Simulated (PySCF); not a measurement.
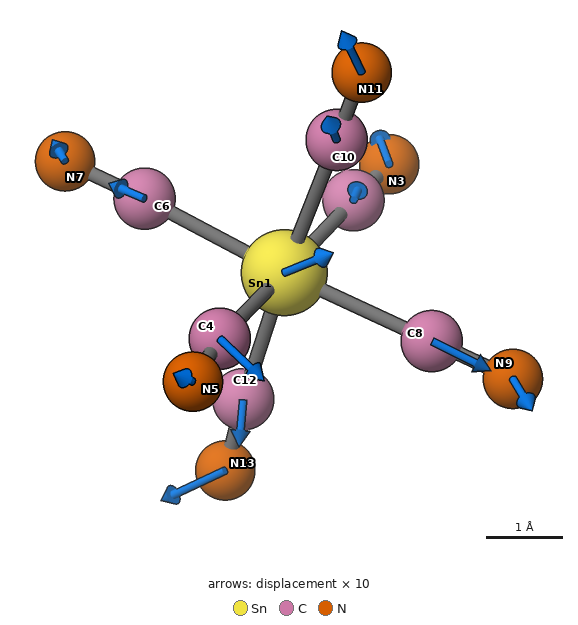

This is a relaxation of SnC₆N₆ (charge −2). The starting structure is drawn; blue arrows show the displacements, 10 times their true length. The two geometries are superimposed by the best rigid fit.

A ball-and-stick model, seen at a tilt.

The start comes from GFN2-xTB. Its atoms were then displaced at random by about 0.03 Å.

All numbers below come from PySCF, PBE0-D3(BJ)/def2-SVP geometry optimisation, gas phase. 

What happened in the run?

Answer. The energy falls by 13.0 kcal/mol in 8 geometry steps. The atom that moves furthest after the best rigid fit is an N atom (0.12 Å). Largest moves by element: N 0.12 Å, Sn 0.09 Å, C 0.09 Å. Near-neighbour distances that change, for instance: C–Sn 2.118 → 2.243 Å, C–Sn 2.181 → 2.242 Å, C–N 1.203 → 1.164 Å, C–N 1.127 → 1.164 Å. Among the angles between lasting bonds that change: Sn–C–N 172.9° → 179.7°, C–Sn–C 175.1° → 179.9°, Sn–C–N 175.2° → 179.9°. Cost: 3.7 min on 1 thread of Arm Neoverse V2, with other jobs on the host.

Limits of the set-up: the basis has no diffuse functions, which an anion needs.
